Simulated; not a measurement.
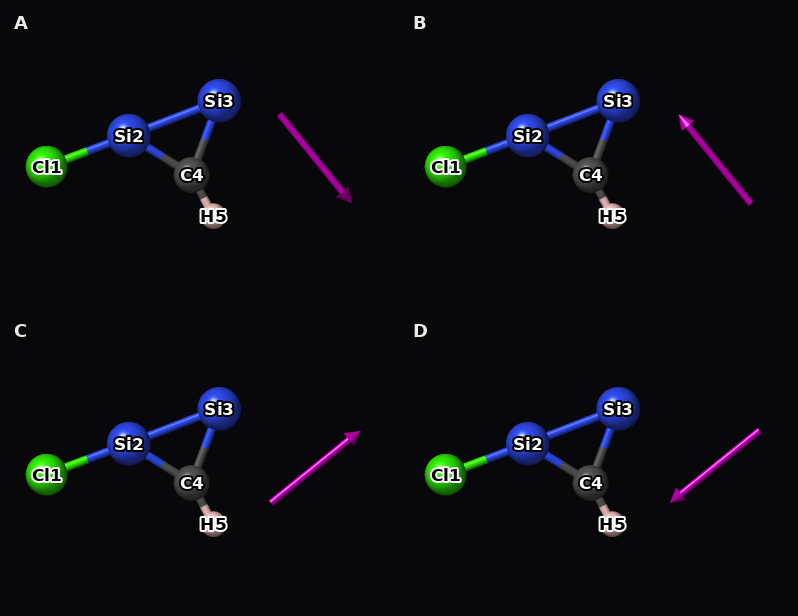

The same molecule four times, each with an arrow. The geometry was computed by an optimisation with PBE0-D4/def2-TZVP. No frequency run is at hand to confirm it as a minimum. Properties computed with RKS PBE0-D4/def2-TZVP.

> Which arrow points along the dipole moment, from the negative to the positive end?

A. The dipole moment is 0.55 D; it points from the side of Cl1 to the side of H5 (the outermost atoms at the two ends).

Run time: the PBE0-D4/def2-TZVP run behind this (5 atoms in its input) took 15 s of wall time on 2 threads of Arm Neoverse V1. The host was shared, and the program was a development build.
